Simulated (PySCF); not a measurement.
**Geometry relaxation of Si2AsNH7**

The run: geometry relaxation of Si2AsNH7, multiplicity 2. Method and program: PBE0-D3(BJ)/def2-SVP geometry optimisation, gas phase (PySCF 2.14.0).

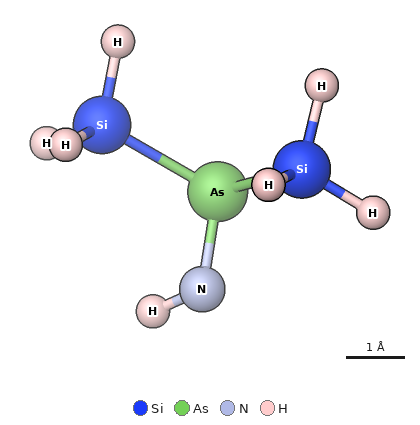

*The structure as given in the input (ball-and-stick view, seen at a tilt).*

### Key numbers

| quantity | value |
| --- | --- |
| outcome | converged |
| total energy | −2872.682866 hartree |
| ⟨S²⟩ | 0.757 |
| dipole moment | 1.56 D |
| point group | C1 |
| hardware | 1 CPU thread, shared host |
| wall time | 2.7 min |
| peak memory | 0.61 GiB |

### Input file
```
{"job": {"xc": "PBE0", "basis": "def2-SVP", "d3": "d3bj", "grid": 2, "kind": "geom", "shake": 0.01}, "charge": 0, "multiplicity": 2}
Si     1.176493     0.290318    -1.592349
As    -0.836618    -0.324205    -0.555856
Si    -0.862282     0.609572     1.596158
N     -0.488240    -2.016728    -0.414280
H      1.103595     1.767251    -1.789582
H      1.264146    -0.319008    -2.911161
H      2.369073     0.008122    -0.809680
H     -2.030022     0.149418     2.299691
H     -0.896162     2.071543     1.477433
H      0.328347     0.246915     2.422573
H     -1.095643    -2.511698     0.287352
```

The first line tells a small driver script what to run in PySCF; the rest is the geometry in Å.

Command:
```bash
OMP_NUM_THREADS=1 python <driver script> task.json out
```

### Output
```
step   0  E = -2872.67462035  max force = 0.047189
step   1  E = -2872.68208247  max force = 0.006083
step   2  E = -2872.68251985  max force = 0.003485
step   3  E = -2872.68269983  max force = 0.002131
step   4  E = -2872.68277996  max force = 0.000958
step   5  E = -2872.68280676  max force = 0.000443
step   6  E = -2872.68281980  max force = 0.000471
step   7  E = -2872.68283104  max force = 0.000458
step   8  E = -2872.68284588  max force = 0.000552
step   9  E = -2872.68285861  max force = 0.000454
step  10  E = -2872.68286584  max force = 0.000194
optimisation converged
```

### Trajectory as extended XYZ (Å, eV, eV/Å), 11 frames, from step=0 to step=10
```
11
Properties=species:S:1:pos:R:3:forces:R:3 step=0 energy=-78169.45800
Si    1.1765    0.2903   -1.5923   -0.3914   0.8665   0.2128
As   -0.8366   -0.3242   -0.5559   -0.5900   1.3807  -0.4537
Si   -0.8623    0.6096    1.5962    1.0991   0.1328  -0.0478
N    -0.4882   -2.0167   -0.4143   -0.2135  -2.4265   0.6698
H     1.1036    1.7672   -1.7896   -0.0055   0.1159   0.0046
H     1.2642   -0.3190   -2.9112   -0.0626  -0.4486  -0.5561
H     2.3691    0.0081   -0.8097    0.5736  -0.2704   0.4474
H    -2.0300    0.1494    2.2997   -0.9648  -0.4081   0.4155
H    -0.8962    2.0715    1.4774   -0.0688   0.5257  -0.0958
H     0.3283    0.2469    2.4226    0.0703  -0.0659  -0.0506
H    -1.0956   -2.5117    0.2873    0.5536   0.5980  -0.5461
11
Properties=species:S:1:pos:R:3:forces:R:3 step=1 energy=-78169.66106
Si    1.1466    0.3740   -1.5773   -0.0093  -0.1684   0.0021
As   -0.9044   -0.3476   -0.6591   -0.1359   0.2558  -0.0858
Si   -0.7949    0.5749    1.5229   -0.0407  -0.0177  -0.0725
N    -0.5114   -2.1088   -0.5046    0.2854   0.0377  -0.2550
H     1.0956    1.8558   -1.7550   -0.0130   0.0051  -0.0053
H     1.2453   -0.3140   -2.8967    0.0740   0.0523  -0.0222
H     2.3041    0.0049   -0.7098    0.0153   0.0239  -0.0075
H    -2.0033    0.0722    2.2358   -0.0247  -0.0086   0.1055
H    -0.8639    2.0652    1.4036    0.0175  -0.0457   0.0064
H     0.4344    0.1727    2.2664    0.0292   0.0059   0.0213
H    -1.0629   -2.4815    0.2706   -0.1980  -0.1404   0.3128
11
Properties=species:S:1:pos:R:3:forces:R:3 step=2 energy=-78169.67296
Si    1.1433    0.3643   -1.5801   -0.0008  -0.0622   0.0208
As   -0.9250   -0.3358   -0.6752   -0.0950   0.1792  -0.0686
Si   -0.8033    0.5682    1.5164   -0.0024  -0.0301  -0.0174
N    -0.5133   -2.0954   -0.5055    0.0358  -0.1377   0.0675
H     1.0930    1.8468   -1.7548   -0.0040   0.0128  -0.0069
H     1.2779   -0.3063   -2.9052    0.0231   0.0168  -0.0016
H     2.2935    0.0037   -0.6991   -0.0012   0.0033   0.0030
H    -1.9969    0.0674    2.2628    0.0135  -0.0044   0.0222
H    -0.8670    2.0567    1.4065    0.0015   0.0050   0.0070
H     0.4393    0.1664    2.2420    0.0053   0.0011  -0.0036
H    -1.0562   -2.4679    0.2891    0.0243   0.0162  -0.0223
11
Properties=species:S:1:pos:R:3:forces:R:3 step=3 energy=-78169.67786
Si    1.1347    0.3578   -1.5736    0.0123   0.0248   0.0158
As   -0.9523   -0.3239   -0.6956   -0.0512   0.0675  -0.0443
Si   -0.8049    0.5630    1.5018    0.0223  -0.0075   0.0157
N    -0.5166   -2.0832   -0.5048   -0.0158  -0.1096   0.0899
H     1.0896    1.8414   -1.7506    0.0050   0.0008  -0.0042
H     1.3063   -0.3045   -2.8983   -0.0063  -0.0076   0.0028
H     2.2680    0.0009   -0.6696   -0.0101  -0.0058   0.0086
H    -1.9754    0.0535    2.2802    0.0136  -0.0042  -0.0165
H    -0.8717    2.0522    1.4076   -0.0083   0.0124   0.0086
H     0.4553    0.1614    2.1979   -0.0003  -0.0011  -0.0140
H    -1.0476   -2.4505    0.3019    0.0387   0.0302  -0.0625
11
Properties=species:S:1:pos:R:3:forces:R:3 step=4 energy=-78169.68004
Si    1.1259    0.3568   -1.5638    0.0155   0.0440  -0.0010
As   -0.9766   -0.3150   -0.7142   -0.0106  -0.0101  -0.0135
Si   -0.8011    0.5602    1.4860    0.0224   0.0082   0.0223
N    -0.5205   -2.0741   -0.5026   -0.0226  -0.0418   0.0493
H     1.0900    1.8404   -1.7477    0.0068  -0.0046  -0.0012
H     1.3256   -0.3086   -2.8829   -0.0129  -0.0132   0.0024
H     2.2386   -0.0002   -0.6347   -0.0091  -0.0049   0.0080
H    -1.9483    0.0330    2.2866    0.0028  -0.0047  -0.0193
H    -0.8800    2.0503    1.4104   -0.0103   0.0051   0.0078
H     0.4771    0.1610    2.1500    0.0001   0.0007  -0.0131
H    -1.0454   -2.4358    0.3099    0.0179   0.0214  -0.0417
11
Properties=species:S:1:pos:R:3:forces:R:3 step=5 energy=-78169.68077
Si    1.1232    0.3588   -1.5591    0.0078   0.0190  -0.0078
As   -0.9859   -0.3114   -0.7222    0.0098  -0.0228   0.0012
Si   -0.7973    0.5599    1.4790    0.0094   0.0049   0.0119
N    -0.5232   -2.0706   -0.5001   -0.0104   0.0061   0.0081
H     1.0943    1.8415   -1.7501    0.0032  -0.0035  -0.0003
H     1.3323   -0.3151   -2.8725   -0.0067  -0.0070   0.0016
H     2.2238    0.0011   -0.6160   -0.0034  -0.0003   0.0038
H    -1.9316    0.0158    2.2859   -0.0015  -0.0046  -0.0081
H    -0.8908    2.0500    1.4163   -0.0076  -0.0007   0.0044
H     0.4915    0.1659    2.1246    0.0017   0.0034  -0.0065
H    -1.0511   -2.4281    0.3112   -0.0024   0.0055  -0.0084
11
Properties=species:S:1:pos:R:3:forces:R:3 step=6 energy=-78169.68112
Si    1.1243    0.3606   -1.5584   -0.0007  -0.0078  -0.0055
As   -0.9870   -0.3088   -0.7246    0.0160  -0.0097   0.0052
Si   -0.7951    0.5602    1.4777   -0.0021  -0.0022  -0.0002
N    -0.5255   -2.0684   -0.4977   -0.0021   0.0242  -0.0112
H     1.1002    1.8422   -1.7561   -0.0008  -0.0004  -0.0006
H     1.3343   -0.3221   -2.8673    0.0003  -0.0004   0.0006
H     2.2193    0.0033   -0.6086    0.0016   0.0030  -0.0001
H    -1.9213    0.0001    2.2845   -0.0009  -0.0046   0.0013
H    -0.9042    2.0496    1.4244   -0.0044  -0.0025   0.0013
H     0.5009    0.1742    2.1134    0.0026   0.0050  -0.0003
H    -1.0606   -2.4230    0.3096   -0.0095  -0.0047   0.0095
11
Properties=species:S:1:pos:R:3:forces:R:3 step=7 energy=-78169.68143
Si    1.1276    0.3610   -1.5596   -0.0060  -0.0236   0.0004
As   -0.9854   -0.3047   -0.7254    0.0153   0.0080   0.0050
Si   -0.7939    0.5604    1.4788   -0.0086  -0.0065  -0.0086
N    -0.5290   -2.0647   -0.4954    0.0000   0.0224  -0.0163
H     1.1073    1.8414   -1.7646   -0.0035   0.0018  -0.0012
H     1.3364   -0.3302   -2.8642    0.0045   0.0035  -0.0003
H     2.2196    0.0056   -0.6056    0.0043   0.0043  -0.0030
H    -1.9112   -0.0190    2.2843    0.0012  -0.0044   0.0062
H    -0.9227    2.0485    1.4351   -0.0019  -0.0023  -0.0009
H     0.5093    0.1866    2.1066    0.0022   0.0055   0.0039
H    -1.0727   -2.4169    0.3070   -0.0074  -0.0088   0.0149
11
Properties=species:S:1:pos:R:3:forces:R:3 step=8 energy=-78169.68183
Si    1.1333    0.3595   -1.5621   -0.0076  -0.0284   0.0071
As   -0.9823   -0.2963   -0.7261    0.0097   0.0238   0.0030
Si   -0.7932    0.5606    1.4814   -0.0111  -0.0069  -0.0129
N    -0.5358   -2.0575   -0.4934   -0.0006   0.0084  -0.0141
H     1.1181    1.8383   -1.7779   -0.0051   0.0028  -0.0016
H     1.3402   -0.3426   -2.8612    0.0060   0.0051  -0.0008
H     2.2231    0.0079   -0.6041    0.0048   0.0036  -0.0049
H    -1.8950   -0.0496    2.2857    0.0033  -0.0037   0.0078
H    -0.9538    2.0458    1.4524    0.0002  -0.0010  -0.0027
H     0.5209    0.2086    2.0989    0.0011   0.0048   0.0064
H    -1.0899   -2.4069    0.3034   -0.0009  -0.0085   0.0126
11
Properties=species:S:1:pos:R:3:forces:R:3 step=9 energy=-78169.68218
Si    1.1391    0.3562   -1.5644   -0.0041  -0.0179   0.0086
As   -0.9794   -0.2864   -0.7265    0.0014   0.0234   0.0012
Si   -0.7934    0.5612    1.4845   -0.0074  -0.0032  -0.0096
N    -0.5440   -2.0498   -0.4938   -0.0031  -0.0067  -0.0081
H     1.1281    1.8337   -1.7894   -0.0038   0.0022  -0.0011
H     1.3439   -0.3539   -2.8594    0.0038   0.0032  -0.0008
H     2.2286    0.0080   -0.6049    0.0030   0.0011  -0.0036
H    -1.8781   -0.0797    2.2885    0.0036  -0.0021   0.0050
H    -0.9861    2.0427    1.4688    0.0004   0.0004  -0.0029
H     0.5307    0.2332    2.0938    0.0002   0.0030   0.0054
H    -1.1041   -2.3972    0.3000    0.0059  -0.0034   0.0058
11
Properties=species:S:1:pos:R:3:forces:R:3 step=10 energy=-78169.68238
Si    1.1419    0.3529   -1.5651    0.0005  -0.0031   0.0044
As   -0.9786   -0.2802   -0.7268   -0.0014   0.0091   0.0018
Si   -0.7941    0.5620    1.4859   -0.0018   0.0013  -0.0030
N    -0.5496   -2.0455   -0.4966   -0.0049  -0.0100  -0.0034
H     1.1334    1.8302   -1.7933   -0.0010   0.0006  -0.0001
H     1.3454   -0.3591   -2.8592    0.0004   0.0004  -0.0002
H     2.2321    0.0052   -0.6062    0.0000  -0.0008  -0.0010
H    -1.8680   -0.0955    2.2911    0.0021  -0.0006   0.0011
H    -1.0049    2.0410    1.4763   -0.0004   0.0008  -0.0017
H     0.5354    0.2492    2.0919   -0.0003   0.0014   0.0019
H    -1.1077   -2.3922    0.2990    0.0069   0.0007   0.0001
```

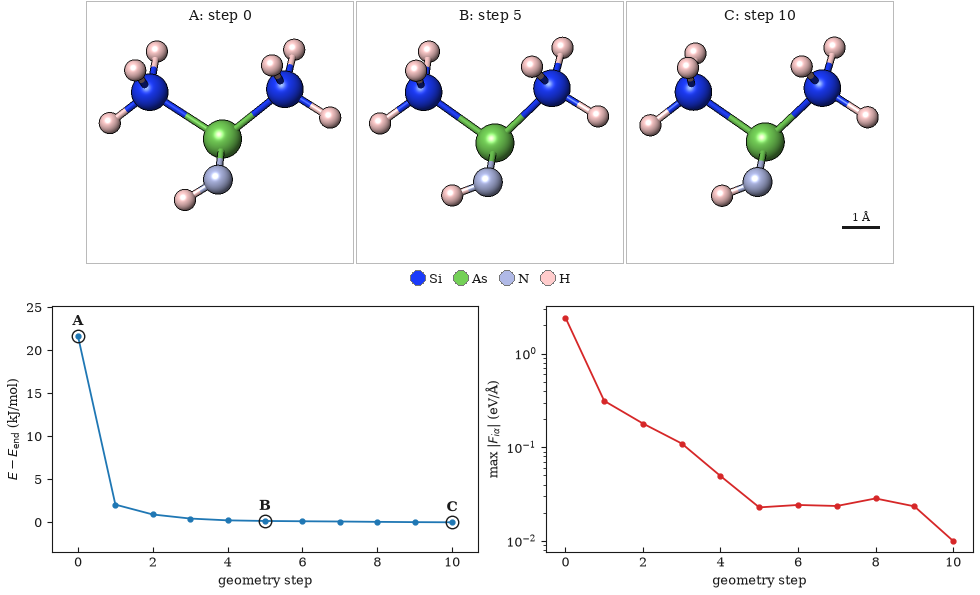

*Frames of the relaxation (ball-and-stick view, seen at a tilt) above the curves, on which the letters mark them (steps are counted from 0).*

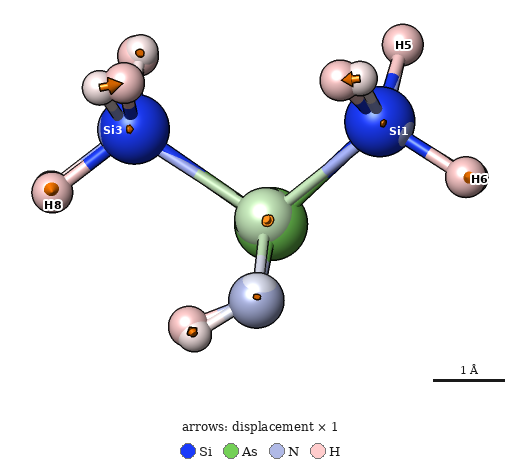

*Start (faint) and end (solid) with the displacements as orange arrows, at true length (ball-and-stick view, seen at a tilt). The two geometries are laid on each other by the best rigid fit.*

Over 10 geometry steps the energy falls by 21.6 kJ/mol. The largest force component goes from 2.4 to 0.01 eV/Å. The largest move after the best rigid fit is that of H10, 0.36 Å. Largest moves by element: H 0.36 Å, As 0.20 Å, Si 0.10 Å, N 0.08 Å. Among the contacts that change: As2–N4 1.734 → 1.831 Å, Si3–H8 1.439 → 1.495 Å, Si1–H7 1.454 → 1.493 Å, Si1–H6 1.455 → 1.491 Å. Among the angles that change: Si1–As2–Si3 108.1° → 99.5°, Si3–As2–N4 108.4° → 101.9°, As2–N4–H11 113.4° → 107.1°. (Atoms are counted from 1 in the order of the input.)

Hardware: one thread of Arm Neoverse V1. The machine was shared with other jobs.
